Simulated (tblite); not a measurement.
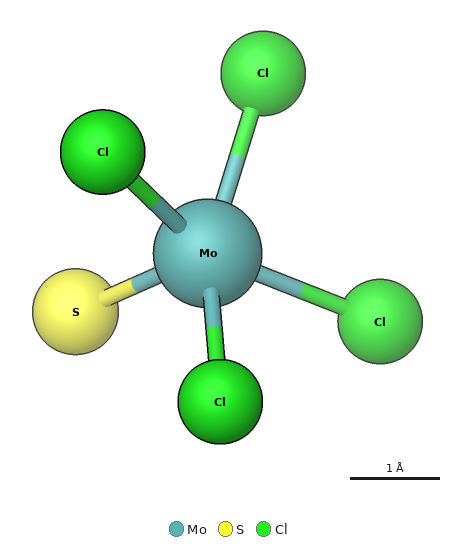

*The input geometry (ball-and-stick view, seen at a tilt). Sticks mark near contacts.*

Bond lengths as drawn: Cl–Mo 2.26 to 2.28 Å and Mo–S 2.15 Å.

**Geometry relaxation, with input and output: MoSCl4**

MoSCl4, computed with GFN2-xTB geometry optimisation, gas phase (tblite 0.8.0).

### Input
```
{"job": {"xc": "GFN2-xTB", "basis": "xTB", "kind": "relax"}, "charge": 0, "multiplicity": 1}
Mo     0.008200    -0.003200     0.008700
S     -0.004200    -0.003100     2.160100
Cl     2.200800     0.010300    -0.550500
Cl    -0.013800     2.204900    -0.543000
Cl    -2.194200    -0.012200    -0.544200
Cl     0.006400    -2.194600    -0.552600
```

The first line tells a small driver script what to run in tblite; the rest is the geometry in Å.

Command:
```bash
OMP_NUM_THREADS=1 python <driver script> task.json out
```

### Output
```
step      E/eV     max force
  0    -645.37930    0.241
  1    -645.38043    0.097
  2    -645.38080    0.058
  3    -645.38094    0.058
  4    -645.38111    0.046
  5    -645.38117    0.030
  6    -645.38121    0.023
  7    -645.38125    0.029
  8    -645.38128    0.021
  9    -645.38129    0.009
 10    -645.38129    0.006
 11    -645.38130    0.006
 12    -645.38130    0.005
 13    -645.38130    0.003
```

### Trajectory as extended XYZ (Å, eV, eV/Å), 12 frames, from step=0 to step=13
```
6
Properties=species:S:1:pos:R:3:forces:R:3 step=0 energy=-645.37930
Mo    0.0082   -0.0032    0.0087   -0.0600   0.0740  -0.2210
S    -0.0042   -0.0031    2.1601    0.0150  -0.0020   0.2100
Cl    2.2008    0.0103   -0.5505   -0.0340   0.0080   0.0040
Cl   -0.0138    2.2049   -0.5430    0.0170  -0.0930   0.0120
Cl   -2.1942   -0.0122   -0.5442    0.0400   0.0150  -0.0010
Cl    0.0064   -2.1946   -0.5526    0.0230  -0.0020  -0.0040
6
Properties=species:S:1:pos:R:3:forces:R:3 step=1 energy=-645.38043
Mo    0.0073   -0.0022    0.0055   -0.0510   0.0560  -0.0600
S    -0.0040   -0.0032    2.1631    0.0150  -0.0020   0.0660
Cl    2.2003    0.0104   -0.5504   -0.0290   0.0070   0.0000
Cl   -0.0135    2.2035   -0.5428    0.0160  -0.0740   0.0050
Cl   -2.1937   -0.0120   -0.5443    0.0270   0.0140  -0.0060
Cl    0.0067   -2.1947   -0.5527    0.0210  -0.0010  -0.0060
6
Properties=species:S:1:pos:R:3:forces:R:3 step=2 energy=-645.38080
Mo    0.0060   -0.0008    0.0038   -0.0360   0.0310   0.0330
S    -0.0036   -0.0032    2.1650    0.0140  -0.0010  -0.0150
Cl    2.1996    0.0106   -0.5504   -0.0240   0.0060  -0.0020
Cl   -0.0132    2.2017   -0.5426    0.0140  -0.0490   0.0000
Cl   -2.1930   -0.0116   -0.5444    0.0130   0.0110  -0.0100
Cl    0.0073   -2.1947   -0.5528    0.0190   0.0030  -0.0060
6
Properties=species:S:1:pos:R:3:forces:R:3 step=3 energy=-645.38094
Mo    0.0049    0.0003    0.0036   -0.0240   0.0110   0.0520
S    -0.0033   -0.0033    2.1655    0.0120  -0.0010  -0.0300
Cl    2.1989    0.0108   -0.5504   -0.0210   0.0050  -0.0020
Cl   -0.0128    2.2001   -0.5426    0.0130  -0.0310  -0.0040
Cl   -2.1925   -0.0113   -0.5446    0.0030   0.0090  -0.0110
Cl    0.0078   -2.1947   -0.5530    0.0170   0.0070  -0.0050
6
Properties=species:S:1:pos:R:3:forces:R:3 step=4 energy=-645.38111
Mo    0.0030    0.0018    0.0043   -0.0040  -0.0180   0.0420
S    -0.0025   -0.0033    2.1657    0.0100   0.0000  -0.0190
Cl    2.1975    0.0111   -0.5505   -0.0160   0.0020  -0.0010
Cl   -0.0120    2.1975   -0.5426    0.0100  -0.0020  -0.0080
Cl   -2.1918   -0.0107   -0.5452   -0.0110   0.0050  -0.0120
Cl    0.0089   -2.1944   -0.5533    0.0120   0.0130  -0.0020
6
Properties=species:S:1:pos:R:3:forces:R:3 step=5 energy=-645.38117
Mo    0.0022    0.0021    0.0052    0.0020  -0.0240   0.0180
S    -0.0020   -0.0034    2.1656    0.0080   0.0000   0.0030
Cl    2.1967    0.0113   -0.5505   -0.0130   0.0020  -0.0010
Cl   -0.0115    2.1965   -0.5428    0.0080   0.0070  -0.0080
Cl   -2.1918   -0.0104   -0.5456   -0.0140   0.0040  -0.0110
Cl    0.0095   -2.1941   -0.5534    0.0090   0.0130  -0.0010
6
Properties=species:S:1:pos:R:3:forces:R:3 step=7 energy=-645.38125
Mo    0.0012    0.0011    0.0069    0.0020  -0.0120  -0.0170
S    -0.0010   -0.0035    2.1660    0.0050  -0.0010   0.0290
Cl    2.1950    0.0116   -0.5506   -0.0020   0.0010   0.0000
Cl   -0.0105    2.1955   -0.5434    0.0030   0.0070  -0.0050
Cl   -2.1925   -0.0097   -0.5467   -0.0100   0.0010  -0.0060
Cl    0.0108   -2.1930   -0.5537    0.0030   0.0030  -0.0010
6
Properties=species:S:1:pos:R:3:forces:R:3 step=8 energy=-645.38128
Mo    0.0009    0.0003    0.0074   -0.0010  -0.0010  -0.0130
S    -0.0004   -0.0035    2.1668    0.0030  -0.0010   0.0210
Cl    2.1942    0.0118   -0.5507    0.0040   0.0010   0.0000
Cl   -0.0100    2.1953   -0.5438    0.0000   0.0040  -0.0030
Cl   -2.1931   -0.0094   -0.5474   -0.0050   0.0000  -0.0040
Cl    0.0115   -2.1924   -0.5539   -0.0010  -0.0040  -0.0010
6
Properties=species:S:1:pos:R:3:forces:R:3 step=9 energy=-645.38129
Mo    0.0008    0.0000    0.0074   -0.0020   0.0040  -0.0020
S    -0.0001   -0.0036    2.1674    0.0030  -0.0010   0.0080
Cl    2.1940    0.0118   -0.5507    0.0050   0.0010   0.0000
Cl   -0.0098    2.1953   -0.5440   -0.0010   0.0020  -0.0020
Cl   -2.1934   -0.0093   -0.5477   -0.0030   0.0000  -0.0030
Cl    0.0117   -2.1923   -0.5539   -0.0020  -0.0050  -0.0010
6
Properties=species:S:1:pos:R:3:forces:R:3 step=10 energy=-645.38129
Mo    0.0007    0.0000    0.0073   -0.0020   0.0040   0.0040
S    -0.0001   -0.0036    2.1676    0.0020  -0.0010   0.0010
Cl    2.1941    0.0119   -0.5507    0.0040   0.0010   0.0000
Cl   -0.0098    2.1954   -0.5441   -0.0010   0.0010  -0.0020
Cl   -2.1935   -0.0093   -0.5478   -0.0020   0.0000  -0.0020
Cl    0.0116   -2.1924   -0.5540   -0.0020  -0.0040  -0.0010
6
Properties=species:S:1:pos:R:3:forces:R:3 step=11 energy=-645.38130
Mo    0.0007    0.0001    0.0074   -0.0010   0.0020   0.0060
S     0.0001   -0.0036    2.1678    0.0020  -0.0010  -0.0030
Cl    2.1942    0.0119   -0.5507    0.0020   0.0010   0.0000
Cl   -0.0098    2.1955   -0.5442   -0.0010   0.0000  -0.0010
Cl   -2.1936   -0.0093   -0.5479   -0.0010   0.0000  -0.0020
Cl    0.0116   -2.1925   -0.5540   -0.0020  -0.0020   0.0000
6
Properties=species:S:1:pos:R:3:forces:R:3 step=13 energy=-645.38130
Mo    0.0005    0.0002    0.0076    0.0010   0.0000   0.0010
S     0.0003   -0.0038    2.1680    0.0020  -0.0010  -0.0020
Cl    2.1944    0.0120   -0.5507   -0.0010   0.0000   0.0010
Cl   -0.0099    2.1955   -0.5443   -0.0010   0.0000  -0.0010
Cl   -2.1938   -0.0093   -0.5482    0.0010   0.0000  -0.0010
Cl    0.0115   -2.1927   -0.5541   -0.0010   0.0010   0.0010
```

### Results in brief

| quantity | value |
| --- | --- |
| outcome | converged |
| total energy | −645.3813 eV |
| hardware | 1 CPU thread, shared host |
| peak memory | 0.17 GiB |

The GFN2-xTB geometry optimisation behind this (6 atoms in its input) needed 0.14 s (wall time) on one thread of Intel Xeon Platinum 8488C. The machine was shared with other jobs.
